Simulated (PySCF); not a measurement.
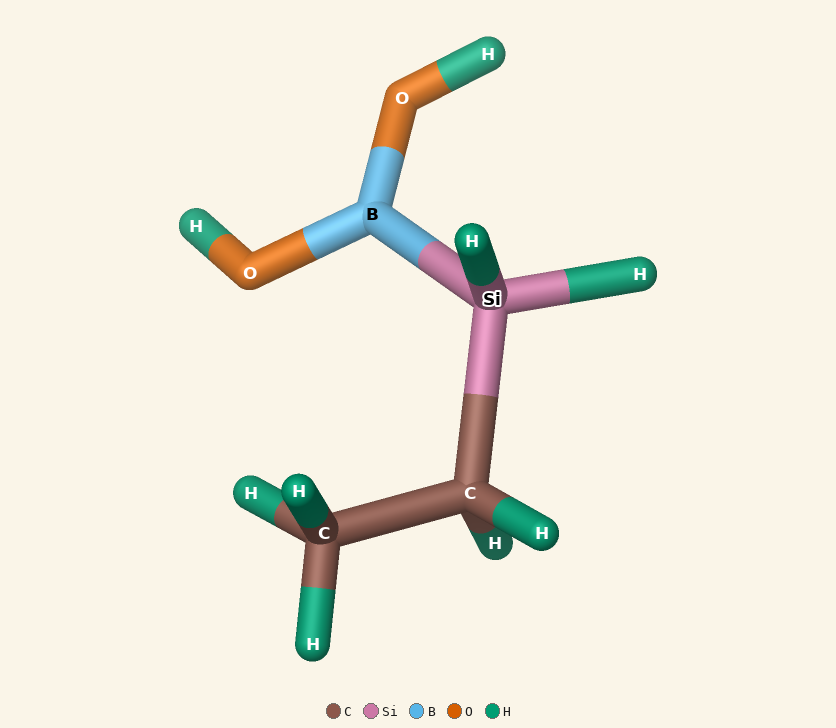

Computed geometry: GFN2-xTB optimisation. No frequency run is at hand to confirm it as a minimum. Level of theory: PBE0/def2-SVPD, gas phase (PySCF 2.14.0). Excitations: vertical, linear response.

**Give the dipole moment at this level.**

1.15 D.

**What is the lowest vertical singlet excitation?**

6.48 eV.

**What is the brightest of the 8 lowest singlets?**

7.13 eV.

**Estimate the HOMO–LUMO gap.**

7.77 eV.

The geometry is semi-empirical. Around B, Si such bond lengths and angles can be off by a tenth of an ångström or more and by several degrees, and values that hang on the shape move with them.

The TDDFT PBE0/def2-SVPD run behind this (15 atoms in its input) took 55 s of wall time on one thread of Arm Neoverse N1, with a peak memory of 0.8 GiB. The host was shared with other jobs.
